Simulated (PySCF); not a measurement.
# NMR shielding calculation of Si$_{3}$H$_{5}$ClO$_{2}$F$_{2}$

System: Si$_{3}$H$_{5}$ClO$_{2}$F$_{2}$, SMILES F[Si@H](O[SiH3])O[Si@@H](F)Cl.
Method: GIAO PBE0/pcSseg-1 NMR shielding, non-relativistic, gas phase (PySCF 2.14.0).

The geometry comes from this level: GFN2-xTB. Figures and captions count atoms from 1; the log counts them from 0 in places.

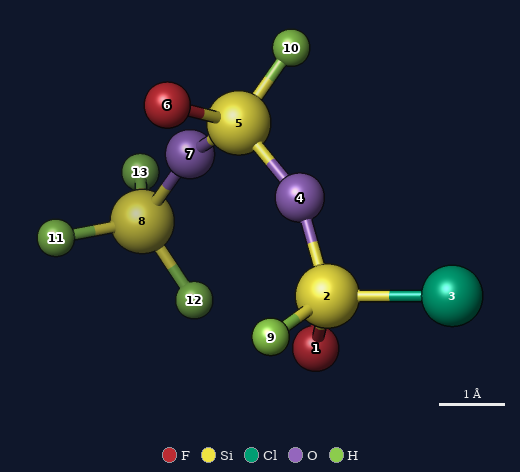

The structure (ball-and-stick view, seen at a tilt; atoms are numbered from 1 in the order of the input). Bond lengths as drawn: Cl–Si 1.98 Å, F–Si 1.60 to 1.61 Å, H–Si 1.44 to 1.46 Å and O–Si 1.59 to 1.64 Å.

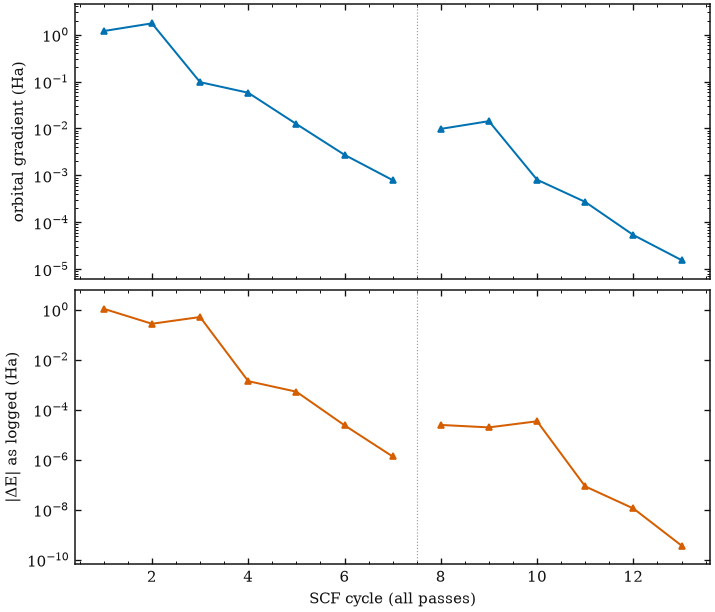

Convergence of the self-consistent field: orbital gradient and size of the energy change against the SCF cycle. The dotted line marks the change from a coarse to the final integration grid. The first 7 cycles use a coarse grid, the final grid takes over at cycle 8, and the field converges after 13 cycles in all.

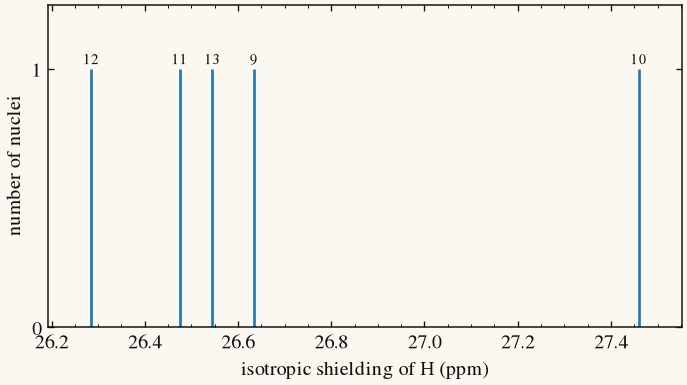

Isotropic shieldings of the hydrogen nuclei in this fixed geometry, labelled by atom number; shielding grows to the right, so chemical shift grows to the left. The least shielded is H12 (26.3 ppm), the most shielded H10 (27.5 ppm).

The input that produced these results follows, with the program's output.

## Input
```
{"job": {"xc": "PBE0", "basis": "pcSseg-1", "kind": "nmr", "pop": false}, "charge": 0, "multiplicity": 1}
F     -1.611304     0.546319    -1.614099
Si    -2.225700     0.578184    -0.130494
Cl    -3.957207    -0.376688    -0.167531
O     -1.240879    -0.256808     0.817294
Si     0.211455    -0.715040     1.357020
F      0.546847     0.316059     2.532106
O      1.342512    -0.578053     0.245587
Si     2.119075     0.042360    -1.054647
H     -2.274075     1.966810     0.254643
H      0.110149    -2.063340     1.840414
H      2.768003     1.273326    -0.606013
H      1.137926     0.284684    -2.106518
H      3.068811    -1.017325    -1.385490
```

The first line tells a small driver script what to run in PySCF; the rest is the geometry in Å.

Launch command:
```bash
OMP_NUM_THREADS=1 python <driver script> task.json out
```

## What the program printed
```
coarse grid: 13944 points
cycle   1  E = -1680.9148581706  dE =  1.071e+00  |g| = 1.195e+00  |ddm| = 3.514e+00
cycle   2  E = -1680.6447956127  dE =  2.701e-01  |g| = 1.742e+00  |ddm| = 1.827e+00
cycle   3  E = -1681.1473114067  dE = -5.025e-01  |g| = 9.718e-02  |ddm| = 1.160e+00
cycle   4  E = -1681.1486794193  dE = -1.368e-03  |g| = 5.776e-02  |ddm| = 1.191e-01
cycle   5  E = -1681.1491975150  dE = -5.181e-04  |g| = 1.246e-02  |ddm| = 3.830e-02
cycle   6  E = -1681.1492210363  dE = -2.352e-05  |g| = 2.747e-03  |ddm| = 1.077e-02
cycle   7  E = -1681.1492223653  dE = -1.329e-06  |g| = 7.929e-04  |ddm| = 2.837e-03
final grid: 120008 points
cycle   8  E = -1681.2233166797  dE = -2.425e-05  |g| = 9.804e-03  |ddm| = 1.360e-02
cycle   9  E = -1681.2232973173  dE =  1.936e-05  |g| = 1.432e-02  |ddm| = 1.325e-02
cycle  10  E = -1681.2233313414  dE = -3.402e-05  |g| = 8.084e-04  |ddm| = 8.377e-03
cycle  11  E = -1681.2233314258  dE = -8.442e-08  |g| = 2.719e-04  |ddm| = 6.456e-04
cycle  12  E = -1681.2233314369  dE = -1.109e-08  |g| = 5.357e-05  |ddm| = 1.908e-04
cycle  13  E = -1681.2233314373  dE = -3.638e-10  |g| = 1.564e-05  |ddm| = 4.514e-05
converged SCF energy = -1681.2233314373

GIAO shielding tensors (ppm)
atom      isotropic    diamagn.    paramagn.     s11        s22        s33       span
  0 F      296.403     473.567    -177.164    237.854    290.603    360.752    122.899
  1 Si     392.934     879.689    -486.756    376.288    383.732    418.781     42.493
  2 Cl     884.654    1147.634    -262.980    789.335    821.263   1043.363    254.028
  3 O      218.371     400.584    -182.213    172.404    203.944    278.763    106.359
  4 Si     428.816     881.006    -452.189    412.446    426.457    447.547     35.101
  5 F      314.881     469.403    -154.522    266.988    280.526    397.130    130.142
  6 O      286.157     399.981    -113.824    265.213    284.752    308.505     43.292
  7 Si     388.465     880.176    -491.711    354.539    358.792    452.066     97.527
  8 H       26.633      29.075      -2.441     22.566     24.276     33.059     10.494
  9 H       27.459      29.478      -2.019     23.441     24.785     34.153     10.712
 10 H       26.475      29.720      -3.245     23.004     24.809     31.612      8.608
 11 H       26.285      31.054      -4.769     21.731     27.241     29.884      8.153
 12 H       26.545      28.724      -2.179     22.862     24.719     32.055      9.192
```

## Results in brief

| quantity | value |
| --- | --- |
| outcome | converged |
| total energy | −1681.223331 hartree |
| HOMO | −9.37 eV |
| LUMO | 0.08 eV |
| dipole moment | 0.85 D |
| isotropic shielding, F | 296.4 to 314.9 ppm |
| isotropic shielding, Si | 388.5 to 428.8 ppm |
| isotropic shielding, Cl | 884.7 ppm |
| isotropic shielding, O | 218.4 to 286.2 ppm |
| isotropic shielding, H | 26.3 to 27.5 ppm |
| hardware | 1 CPU thread, shared host |
| wall time | 23 s |
| peak memory | 0.89 GiB |

Hardware: one thread of Arm Neoverse V1. The machine was shared with other jobs.
